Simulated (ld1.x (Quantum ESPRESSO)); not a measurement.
# W: generating and testing a TM potential

Aim: build the potential from the settings below, then test how well it stands in for the atom: other configurations, scattering, ghost states and the plane-wave cutoff that it needs.

The numbers are computed with ld1.x (Quantum ESPRESSO) 7.5 (PBE, scalar-relativistic, spin-unpolarised reference atom).

### 1 Settings

The settings as typed:

```
element                 : tungsten (W, Z = 74)
type                    : norm-conserving Troullier–Martins (Kleinman–Bylander form)
frozen core             : [Xe]
valence charge          : 20
reference configuration : 4f14 5d4 6s1 6p0 (charge +1)
partial waves           : 6p (bound, empty): rc 3.35 bohr; 5d (bound): rc 2.45 bohr; 4f (bound): rc 1.05 bohr; 6s (bound): rc 2.05 bohr
local potential         : the s channel
core correction         : a·sin(br)/r model core inside 0.55 bohr
```

The nodes and maxima of the atom's own shells, from an earlier all-electron run, set the scale for the radii.

All-electron outer shells of the reference configuration (PBE, scalar-relativistic, ld1.x):

```
shell  level (eV)  outermost node (bohr)  outermost maximum (bohr)
   5s      -86.56                   0.53                      0.96
   5p      -50.72                   0.57                      1.09
   4f      -40.69                      –                      0.43
   6s      -12.18                   1.28                      2.58
   5d      -11.73                   0.63                      1.49
   6p       -6.81                   1.52                      3.35
```

### 2 The generation run

W.in

```
 &input
   title='W', zed=74., rel=1, dft='PBE', iswitch=3,
   config='[Xe] 4f14 5d4 6s1 6p0',
   nld=4, rlderiv=3.65, eminld=-5.0, emaxld=5.0, deld=0.02
 /
 &inputp
   pseudotype=2, tm=.true., lloc=0,
   nlcc=.true., rcore=0.55,
   file_pseudopw='W.UPF', file_wfcaegen='ae.wfc', file_wfcncgen='nc.wfc', file_beta='beta', file_chi='chi'
 /
4
6P  2  1   0.00   0.00  3.35  3.35  0.0
5D  3  2   4.00   0.00  2.45  2.45  0.0
4F  4  3  14.00   0.00  1.05  1.05  0.0
6S  1  0   1.00   0.00  2.05  2.05  0.0
 &test
   configts(1)='4f14 5d4 6s1 6p0'
 /
```

Started as:

```sh
$ ld1.x < W.in > W.out
```

Output in W.out (without the banner and most projector matrices):

```text
     Program LD1 v.7.5
     --------------------------- All-electron run ----------------------------

     W
     scalar relativistic calculation

     atomic number is 74.00
     dft =PBE   lsd =0 sic =0 latt =0  beta=0.20 tr2=1.0E-14
     Exchange-correlation= PBE
                           (   1   4   3   4   0   0   0)
     mesh =1273 r(mesh) =  99.08072 a.u. xmin = -7.00 dx = 0.01250
     1 Ry =  13.60569312 eV, c = 137.03599908

     n l     nl                  e(Ry)          e(Ha)          e(eV)
     1 0     1S 1( 2.00)     -5108.5863     -2554.2932    -69505.8576
     2 0     2S 1( 2.00)      -882.1749      -441.0875    -12002.6010
     2 1     2P 1( 6.00)      -771.4875      -385.7437    -10496.6219
     3 0     3S 1( 2.00)      -203.5947      -101.7974     -2770.0476
     3 1     3P 1( 6.00)      -170.8219       -85.4109     -2324.1497
     4 0     4S 1( 2.00)       -42.4385       -21.2193      -577.4055
     4 1     4P 1( 6.00)       -31.6906       -15.8453      -431.1724
     3 2     3D 1(10.00)      -133.1548       -66.5774     -1811.6638
     5 0     5S 1( 2.00)        -6.3622        -3.1811       -86.5624
     5 1     5P 1( 6.00)        -3.7275        -1.8638       -50.7157
     4 2     4D 1(10.00)       -18.0744        -9.0372      -245.9154
     4 3     4F 1(14.00)        -2.9907        -1.4953       -40.6903
     5 2     5D 1( 4.00)        -0.8619        -0.4310       -11.7271
     6 0     6S 1( 1.00)        -0.8953        -0.4476       -12.1811
     6 1     6P 1( 0.00)        -0.5005        -0.2503        -6.8100

     final scf error:  8.6E-16 reached in  24 iterations

     Etot =  -32284.383265 Ry,  -16142.191633 Ha, -439251.411370 eV

     Ekin =   35579.862871 Ry,   17789.931435 Ha,  484088.695575 eV
     Encl =  -79791.333572 Ry,  -39895.666786 Ha,-1085616.398456 eV
     Eh   =   12572.094103 Ry,    6286.047051 Ha,  171052.054278 eV
     Exc  =    -645.006667 Ry,    -322.503333 Ha,   -8775.762768 eV

     normalization and overlap integrals

     s(1S/1S) =  1.000000  <r> =   0.0183  <r2> =    0.0005  r(max) =   0.0115
     s(2S/2S) =  1.000000  <r> =   0.0776  <r2> =    0.0071  r(max) =   0.0653
     s(2P/2P) =  1.000000  <r> =   0.0694  <r2> =    0.0059  r(max) =   0.0541
     s(3S/3S) =  1.000000  <r> =   0.2010  <r2> =    0.0462  r(max) =   0.1842
     s(3P/3P) =  1.000000  <r> =   0.2013  <r2> =    0.0470  r(max) =   0.1842
     s(4S/4S) =  1.000000  <r> =   0.4495  <r2> =    0.2281  r(max) =   0.4204
     s(4P/4P) =  1.000000  <r> =   0.4780  <r2> =    0.2599  r(max) =   0.4419
     s(3D/3D) =  1.000000  <r> =   0.1824  <r2> =    0.0390  r(max) =   0.1490
     s(5S/5S) =  1.000000  <r> =   1.0673  <r2> =    1.2803  r(max) =   0.9593
     s(5P/5P) =  1.000000  <r> =   1.2492  <r2> =    1.7702  r(max) =   1.0870
     s(4D/4D) =  1.000000  <r> =   0.5113  <r2> =    0.3030  r(max) =   0.4531
     s(4F/4F) =  1.000000  <r> =   0.6078  <r2> =    0.4645  r(max) =   0.4310
     s(5D/5D) =  1.000000  <r> =   1.9656  <r2> =    4.6186  r(max) =   1.4858
     s(6S/6S) =  1.000000  <r> =   2.9614  <r2> =    9.8980  r(max) =   2.5752
     s(6P/6P) =  1.000000  <r> =   3.9282  <r2> =   17.4943  r(max) =   3.3482

     ------------------------ End of All-electron run ------------------------

     --------------------- Generating NC pseudopotential ---------------------

      Generating local pot.: lloc=0, matching radius rcloc =   2.0500

      Computing core charge for nlcc:

       r > 0.55 : true rho core
       r < 0.55 : rho core = a sin(br)/r    a= 110.12  b=   4.51

      Integrated core pseudo-charge :  27.55

      Wfc   6P  rcut= 3.390  Using Troullier-Martins method

      Wfc   5D  rcut= 2.450  Using Troullier-Martins method

      Wfc   4F  rcut= 1.047  Using Troullier-Martins method

     ------------------- End of pseudopotential generation -------------------

     [... the all-electron block is printed once more ...]


     Computing logarithmic derivative in   3.63171
     Computing logarithmic derivative in   3.63171
     Computing the partial wave expansion
       no projector for channel:   0
     R is outside the sphere for l=    1 j= 0.00
     R is outside the sphere for l=    2 j= 0.00
     R is outside the sphere for l=    3 j= 0.00

     ---------------------- Testing the pseudopotential ----------------------

     W
     scalar relativistic calculation

     atomic number is 74.00   valence charge is 20.00
     dft =PBE   lsd =0 sic =0 latt =0  beta=0.20 tr2=1.0E-14
     mesh =1273 r(mesh) =  99.08072 xmin = -7.00 dx = 0.01250

     n l     nl             e AE (Ry)        e PS (Ry)    De AE-PS (Ry)
     4 3     4F   1(14.00)       -2.99068       -2.99070        0.00001
     3 2     5D   1( 4.00)       -0.86192       -0.86193        0.00000
     1 0     6S   1( 1.00)       -0.89530       -0.89529       -0.00000
     2 1     6P   1( 0.00)       -0.50053       -0.50053        0.00000

     eps = 9.8E-15  iter = 15

     Etot =  -32284.383265 Ry,  -16142.191633 Ha, -439251.411370 eV
     Etotps =  -493.451984 Ry,    -246.725992 Ha,   -6713.756271 eV

     Ekin =     746.652074 Ry,     373.326037 Ha,   10158.718988 eV
     Encl =    -700.818911 Ry,    -350.409456 Ha,   -9535.127038 eV
     Ehrt =     365.896468 Ry,     182.948234 Ha,    4978.275058 eV
     Ecxc =    -152.709152 Ry,     -76.354576 Ha,   -2077.713862 eV
     (Ecc =     -86.577051 Ry,     -43.288525 Ha,   -1177.940782 eV)
     Epseu=    -752.472463 Ry,    -376.236232 Ha,  -10237.909417 eV

     ---------------------- End of pseudopotential test ----------------------
```

Wall time 3.5 s (1 thread of Intel Xeon Platinum 8488C, shared host). (Generation and the later configuration tests together.)

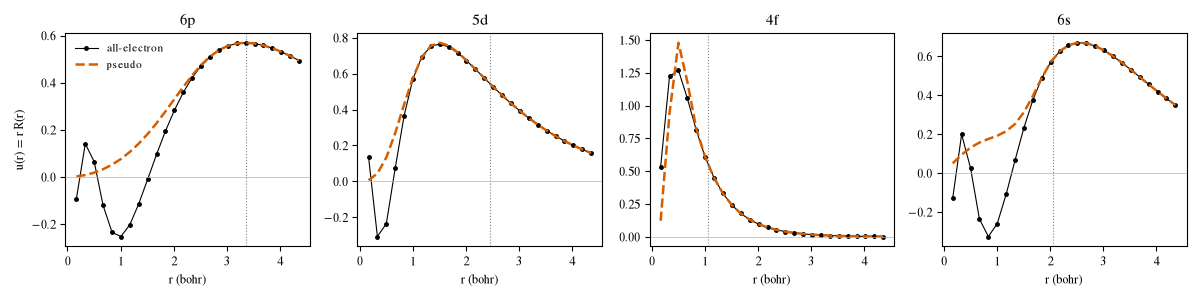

Bound waves of the atom and their pseudo partners (6p, 5d, 4f, 6s), with the matching radii dotted. The curves join 26 sampled radii, too few to resolve the innermost nodes.

[end of part 1 of 2]
